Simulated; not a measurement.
**ClHMoO2S (SMILES [O]=[Mo]([OH])(=[S])[Cl]): density, localisation and related maps**

The calculation's input:

```
crystal:
  periodic: [false, false, false]
  atoms:
    - {symbol: O, position_ang: [-1.691827, -0.944648, 0.352012]}
    - {symbol: Mo, position_ang: [-0.398980, 0.015212, -0.064098]}
    - {symbol: O, position_ang: [1.089555, -0.530731, 0.898552]}
    - {symbol: S, position_ang: [-0.036399, -0.197745, -2.123354]}
    - {symbol: Cl, position_ang: [-0.895362, 2.164452, 0.366133]}
    - {symbol: H, position_ang: [1.975113, -0.570640, 0.524555]}
basis:
  gaussian: {orbitals: def2-TZVPP}
hamiltonian: {xc: pbe0, dispersion: d4}
output: {orbitals: {seedname: orbitals}}
```

Run with:

```sh
dft run in.yaml --threads 4 --pin off --events-out ev --progress --plain --max-ram 10444MiB
```

Geometry: PBE0-D4/def2-TZVP; core potentials replace the inner electrons of Mo.

Theory: RKS PBE0-D4/def2-TZVPP.

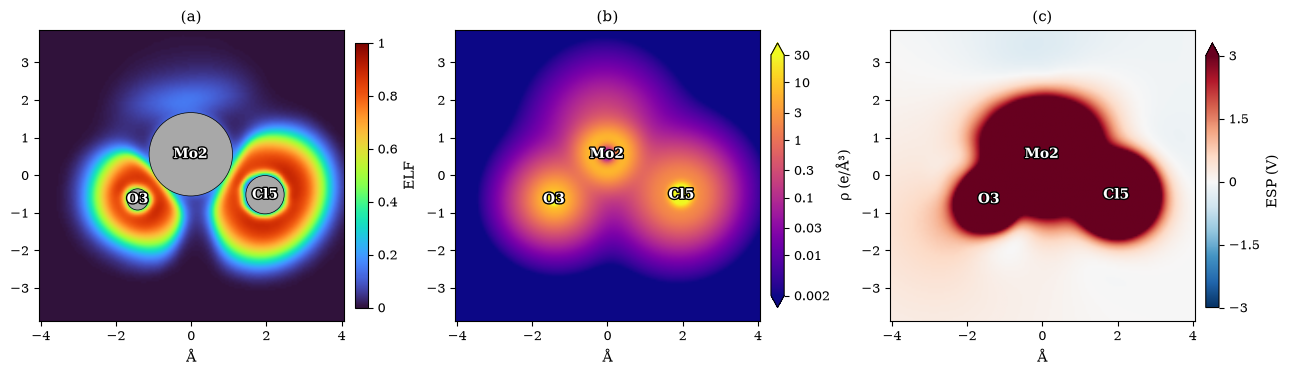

Figure 1. (a) ELF; (b) electron density; (c) electrostatic potential on the plane of atoms O3, Mo2 and Cl5. Grey discs cover the atomic cores in the ELF map.

What do the fields say about this system?

Answer.
- The section cuts through Mo, O and Cl sites.
- Mo–Cl (2.25 Å): ρ at the midpoint is about 0.76 e/Å³; the ELF peaks at about 0.85 in the valence shell of Cl, 0.8 Å from its nucleus, and is about 0.40 at the midpoint.
- Mo–O (1.85 Å): ρ at the midpoint is about 1.2 e/Å³; the ELF peaks at about 0.85 in the valence shell of O, 0.5 Å from its nucleus, and drops to about 0.30 between the two atoms.
- In this plane, outside the dense part of the molecule, the potential is most negative (−0.4 V) near S4, which lies off the plane.

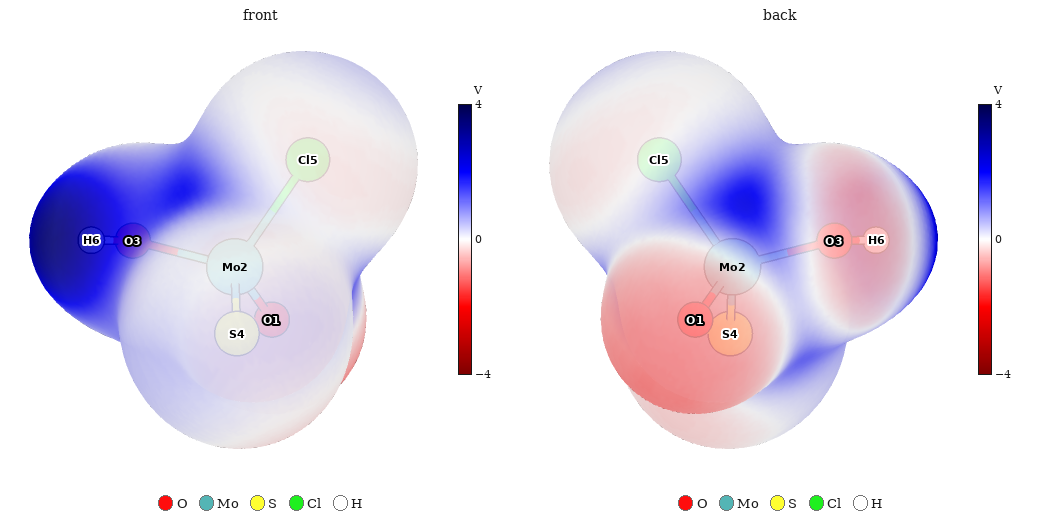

Figure 2. The molecular electrostatic potential painted on the density surface at 0.002 e/bohr³, seen from the front and from behind; the colour scale runs from red (negative) to blue (positive).

Which sites attract a positive test charge, and which a negative one?

Answer. A positive charge is drawn to the negative regions and a negative charge to the positive ones. The most negative region (about −1.0 V) lies over O1, the most positive (about +3.4 V) over H6.

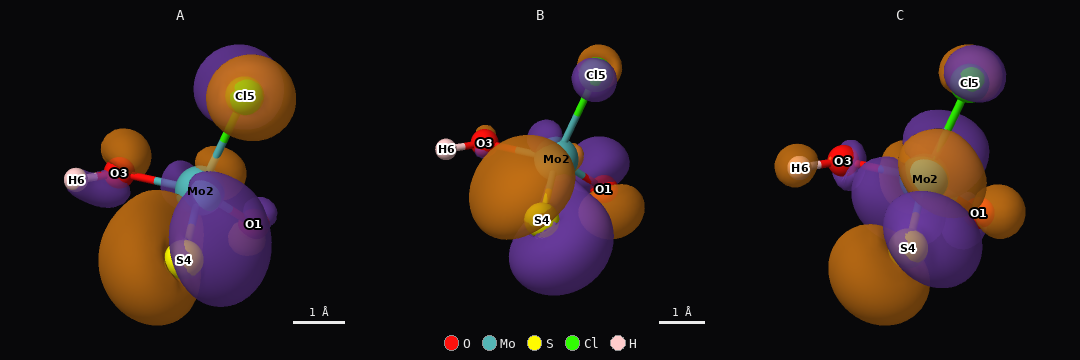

Figure 3. Three frontier orbitals at ±0.1 Å⁻³ᐟ² (orange and purple are the two phases), in no order.

Order the three orbitals by energy and name them.

Answer. A is the HOMO−1 (−8.73 eV). By Hirshfeld shares it lies mainly on S4 (about 55 %), Cl5 (about 20 %) and Mo2 (about 20 %). B is the HOMO (−8.14 eV). Its weight (Hirshfeld) is mainly on S4 (about 70 %), O1 (about 15 %) and Mo2 (about 10 %); largely a lone pair of S4. C is the LUMO (−3.35 eV). It lies mainly on Mo2 (about 50 %), S4 (about 30 %), Cl5 (about 5 %) and O1 (about 5 %).

What is the HOMO–LUMO gap?

Answer. 4.79 eV between the orbital energies.

Run time: the PBE0-D4/def2-TZVPP single point behind this (6 atoms in its input) needed 3.4 s of wall time on 4 threads of Arm Neoverse V1. The host was shared with other jobs. The program was a development build.
